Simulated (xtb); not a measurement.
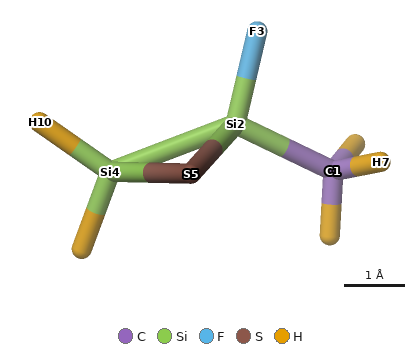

Fig. 1: The structure as given in the input (stick view, seen at a tilt; atoms are numbered from 1 in the order of the input).

# Calculation of the molecule and its ions of CH₅FSSi₂ (part 1 of 2)

The run: calculation of the molecule and its ions of CH₅FSSi₂, SMILES C[Si]1(F)[SiH2]S1. Method and program: GFN1-xTB (xtb 6.7.1).

The run did not end well. The geometry was optimised with GFN1-xTB.

## What the program printed
```
* xtb version 6.7.1
   ID    Z sym.   atoms
    1    6 C      1
    2   14 Si     2, 4
    3    9 F      3
    4   16 S      5
    5    1 H      6-10

           -------------------------------------------------
          |                Calculation Setup                |
           -------------------------------------------------

          program call               : xtb struc.xyz --gfn 1 --uhf 0 --acc 1000 --vipea --parallel 1
          coordinate file            : struc.xyz
          omp threads                :                     1

           -------------------------------------------------
          |                 G F N 1 - x T B                 |
           -------------------------------------------------

      * Hamiltonian:
        H0-scaling (s, p, d)           1.850000    2.250000    2.000000
        zeta-weighting                 0.000000
      * Dispersion:
        s8                             2.400000
        a1                             0.630000
        a2                             5.000000
        s9                             0.000000
      * Repulsion:
        kExp                           1.500000
        rExp                           1.000000
      * Coulomb:
        alpha                          2.000000
        third order                    atomic
        anisotropic                    false
      * Halogen bond correction:
        rad-scale                      1.300000
        damping                        0.440000

          ...................................................
          :                      SETUP                      :
          :.................................................:
          :  # basis functions                  48          :
          :  # atomic orbitals                  45          :
          :  # shells                           23          :
          :  # electrons                        30          :
          :  # halogen bonds                     0          :
          :  max. iterations                   250          :
          :  Hamiltonian                  GFN1-xTB          :
          :  restarted?                      false          :
          :  GBSA solvation                  false          :
          :  PC potential                    false          :
          :  electronic temp.          300.0000000     K    :
          :  accuracy                 1000.0000000          :
          :  -> integral cutoff          0.2000000E+02      :
          :  -> integral neglect         0.1000000E-04      :
          :  -> SCF convergence          0.1000000E-02 Eh   :
          :  -> wf. convergence          0.2000000E-01 e    :
          :  Broyden damping             0.4000000          :
          :  net charge                          0          :
          :  unpaired electrons                  0          :
          ...................................................

 iter      E             dE          RMSdq      gap      omega  full diag
   1    -17.5822553 -0.175823E+02  0.717E+00    3.84       0.0  T
   2    -17.5923789 -0.101236E-01  0.424E+00    3.95       1.0  T
   3    -17.5894181  0.296080E-02  0.657E-01    3.81       1.0  T
   4    -17.5935786 -0.416056E-02  0.187E-01    3.96       1.0  T
   5    -17.5937419 -0.163289E-03  0.611E-02    3.94       1.0  T
   6    -17.5937474 -0.545679E-05  0.209E-02    3.94       1.5  T

   *** convergence criteria satisfied after 6 iterations ***

         #    Occupation            Energy/Eh            Energy/eV
      -------------------------------------------------------------
         1        2.0000           -0.8353761             -22.7317
       ...           ...                  ...                  ...
         9        2.0000           -0.5084884             -13.8367
        10        2.0000           -0.5029126             -13.6849
        11        2.0000           -0.4660817             -12.6827
        12        2.0000           -0.4501476             -12.2491
        13        2.0000           -0.4359389             -11.8625
        14        2.0000           -0.4177999             -11.3689
        15        2.0000           -0.3756313             -10.2214 (HOMO)
        16                         -0.2309428              -6.2843 (LUMO)
        17                         -0.2187519              -5.9525
        18                         -0.1769269              -4.8144
        19                         -0.1488481              -4.0504
        20                         -0.1323336              -3.6010
       ...                                ...                  ...
        45                          1.9497696              53.0559
      -------------------------------------------------------------
                  HL-Gap            0.1446885 Eh            3.9372 eV
             Fermi-level           -0.3032871 Eh           -8.2529 eV

 SCC (total)                   0 d,  0 h,  0 min,  0.012 sec
 SCC setup                      ...        0 min,  0.000 sec (  0.797%)
 Dispersion                     ...        0 min,  0.000 sec (  0.315%)
 classical contributions        ...        0 min,  0.000 sec (  0.127%)
 integral evaluation            ...        0 min,  0.003 sec ( 27.578%)
 iterations                     ...        0 min,  0.002 sec ( 20.731%)
 molecular gradient             ...        0 min,  0.006 sec ( 48.835%)
 printout                       ...        0 min,  0.000 sec (  1.527%)

         :::::::::::::::::::::::::::::::::::::::::::::::::::::
         ::                     SUMMARY                     ::
         :::::::::::::::::::::::::::::::::::::::::::::::::::::
         :: total energy             -17.476265197287 Eh    ::
         :: gradient norm              0.000161909569 Eh/a0 ::
         :: HOMO-LUMO gap              3.937173974431 eV    ::
         ::.................................................::
         :: SCC energy               -17.593747379202 Eh    ::
         :: -> electrostatic           0.017950298925 Eh    ::
         :: repulsion energy           0.121541313931 Eh    ::
         :: dispersion energy         -0.004059132016 Eh    ::
         :: halogen bond corr.         0.000000000000 Eh    ::
         :: add. restraining           0.000000000000 Eh    ::
         :: total charge               0.000000000000 e     ::
         :::::::::::::::::::::::::::::::::::::::::::::::::::::

           -------------------------------------------------
          |        vertical delta SCC IP calculation        |
           -------------------------------------------------

 iter      E             dE          RMSdq      gap      omega  full diag
   1    -17.1000837 -0.171001E+02  0.142E+00    3.94       0.0  T
   2    -17.1168462 -0.167625E-01  0.111E+00    4.01       1.0  T
   3    -17.1210637 -0.421752E-02  0.781E-01    3.89       1.0  T
   4    -17.1209332  0.130585E-03  0.442E-01    3.95       1.0  T
   5    -17.1211393 -0.206129E-03  0.181E-01    3.88       1.0  T
   6    -17.1217346 -0.595283E-03  0.699E-02    3.90       1.0  T
     SCC iter.                  ...        0 min,  0.002 sec
     gradient                   ...        0 min,  0.006 sec
------------------------------------------------------------------------
empirical IP shift (eV):    4.8455
delta SCC IP (eV):    7.9986
------------------------------------------------------------------------
           -------------------------------------------------
          |        vertical delta SCC EA calculation        |
           -------------------------------------------------

 iter      E             dE          RMSdq      gap      omega  full diag
   1    -17.6601796 -0.176602E+02  0.251E+00    0.17       0.0  T
   2    -17.7181138 -0.579342E-01  0.210E+00    0.43       1.0  T
   3    -17.7297160 -0.116022E-01  0.166E+00    0.45       1.0  T
   4    -17.7320028 -0.228677E-02  0.119E+00    0.51       1.0  T
   5    -17.7359368 -0.393400E-02  0.750E-01    0.65       1.0  T
   6    -17.7381958 -0.225901E-02  0.532E-01    0.68       1.0  T
   7    -17.7603215 -0.221257E-01  0.100E+00    0.89       1.0  T
   8    -17.7426894  0.176321E-01  0.636E-01    0.77       1.0  T
   9    -17.7353572  0.733220E-02  0.772E-01    0.59       1.0  T
  10    -17.7389960 -0.363880E-02  0.506E-01    0.70       1.0  T
  11    -18.0103542 -0.271358E+00  0.275E+00    1.06       1.0  T
  12    -18.2146553 -0.204301E+00  0.346E+00    1.04       1.0  T
  13    -19.6666365 -0.145198E+01  0.617E+00    0.73       1.0  T
  14    -18.9828332  0.683803E+00  0.516E+00    0.88       1.0  T
  15    -18.4545163  0.528317E+00  0.409E+00    1.00       1.0  T
  16    -19.1724321 -0.717916E+00  0.547E+00    0.84       1.0  T
  17    -19.4848899 -0.312458E+00  0.594E+00    0.77       1.0  T
  18    -19.1707992  0.314091E+00  0.547E+00    0.83       1.0  T
  19    -19.1755735 -0.477427E-02  0.548E+00    0.83       1.0  T
  20    -18.6463543  0.529219E+00  0.462E+00    0.92       1.0  T
  21    -18.6792137 -0.328593E-01  0.484E+00    0.88       1.0  T
  22    -17.9943141  0.684900E+00  0.303E+00    0.97       1.0  T
  23    -17.9729000  0.214141E-01  0.288E+00    0.98       1.0  T
  24    -17.8088993  0.164001E+00  0.192E+00    0.93       1.0  T
  25    -17.7879277  0.209716E-01  0.162E+00    0.91       1.0  T
  26    -17.7694538  0.184739E-01  0.138E+00    0.88       1.0  T
  27    -17.7507164  0.187374E-01  0.103E+00    0.82       1.0  T
  28    -17.7397671  0.109492E-01  0.745E-01    0.72       1.0  T
  29    -17.7361032  0.366395E-02  0.698E-01    0.64       1.0  T
  30    -17.7400415 -0.393836E-02  0.730E-01    0.73       1.0  T
  31    -17.7706932 -0.306517E-01  0.127E+00    0.90       1.0  T
  32    -17.8561903 -0.854971E-01  0.209E+00    0.99       1.0  T
  33    -18.6974155 -0.841225E+00  0.487E+00    0.89       1.0  T
  34    -28.3754080 -0.967799E+01  0.134E+01    0.30       1.0  T
  35   -186.2863027 -0.157911E+03  0.348E+01    0.29       1.0  T
  36   -189.4687444 -0.318244E+01  0.350E+01    0.29       1.0  T
  37   -206.6085762 -0.171398E+02  0.357E+01    0.32       1.0  T
  38   -202.2314894  0.437709E+01  0.355E+01    0.31       1.0  T
  39   -123.9378786  0.782936E+02  0.307E+01    0.24       1.0  T
  40    -35.2910663  0.886468E+02  0.162E+01    0.51       1.0  T
  41   -243.2719843 -0.207981E+03  0.366E+01    0.37       1.0  T
  42   -225.2640461  0.180079E+02  0.425E+01    2.44       1.0  T
  43   -224.2017210  0.106233E+01  0.430E+01    3.02       1.0  T
  44   -221.0929126  0.310881E+01  0.458E+01    4.73       1.0  T
  45   -221.2906910 -0.197778E+00  0.453E+01    4.89       1.0  T
  46   -248.8531372 -0.275624E+02  0.356E+01    0.40       1.0  T
  47   -217.4314292  0.314217E+02  0.883E+01    7.24       1.0  T
  48   -215.8308497  0.160058E+01  0.236E+02   82.87       1.0  T
  49   -215.7038432  0.127007E+00  0.527E+02  457.19       1.0  T
  50   -215.7001132  0.372998E-02  0.953E+02 1582.39       1.0  T
  51   -215.7035626 -0.344936E-02  0.138E+03 3423.91       1.0  T
  52   -215.7041883 -0.625684E-03  0.166E+03 4992.29       1.0  T
  53   -215.7038574  0.330849E-03  0.172E+03 5335.98       1.0  T
  54   -215.7066460 -0.278855E-02  0.159E+03 4570.67       1.0  T
  55   -215.7191657 -0.125198E-01  0.138E+03 3486.40       1.0  T
  56   -215.7491678 -0.300021E-01  0.119E+03 2678.88       1.0  T
  57   -215.7987683 -0.496005E-01  0.108E+03 2328.14       1.0  T
  58   -215.8584535 -0.596853E-01  0.105E+03 2469.33       1.0  T
  59   -215.8614392 -0.298562E-02  0.105E+03 2500.29       1.0  T
  60   -215.5679202  0.293519E+00  0.905E+02 1139.40       1.0  T
  61   -213.0551086  0.251281E+01  0.794E+02   50.98       1.0  T
  62   -204.2310224  0.882409E+01  0.960E+02  177.96       1.0  T
  63   -204.1417873  0.892351E-01  0.925E+02  226.27       1.0  T
  64   -204.0636235  0.781638E-01  0.833E+02  247.36       1.0  T
  65   -204.1884800 -0.124856E+00  0.721E+02  120.93       1.0  T
  66   -208.3555584 -0.416708E+01  0.577E+02    7.65       1.0  T
  67   -203.4387841  0.491677E+01  0.458E+02  221.57       1.0  T
  68   -204.5435027 -0.110472E+01  0.389E+02   10.13       1.0  T
  69   -205.8692971 -0.132579E+01  0.215E+02    5.37       1.0  T
  70   -215.8678363 -0.999854E+01  0.202E+02   47.41       1.0  T
  71   -215.8591458  0.869045E-02  0.179E+02   34.51       1.0  T
  72   -218.8569804 -0.299783E+01  0.684E+01    2.07       1.0  T
  73   -191.2199427  0.276370E+02  0.385E+01    0.29       1.0  T
  74   -216.2277126 -0.250078E+02  0.134E+02   24.74       1.0  T
  75   -215.3992640  0.828449E+00  0.547E+01    1.01       1.0  T
  76   -216.9532263 -0.155396E+01  0.908E+01    8.29       1.0  T
  77   -229.4568446 -0.125036E+02  0.596E+01    0.22       1.0  T
  78   -207.9908660  0.214660E+02  0.781E+01    0.43       1.0  T
  79   -192.6432317  0.153476E+02  0.443E+01    1.91       1.0  T
  80   -196.5158050 -0.387257E+01  0.452E+01   17.67       1.0  T
```

The xtb run behind this (10 atoms in its input) lasted 0.37 s of wall time on one thread of Intel Xeon at 2.7 GHz. The command was `xtb struc.xyz --gfn 1 --uhf 0 --acc 1000 --vipea --parallel 1 > out.txt`. The host was shared with other jobs, which can slow a run.
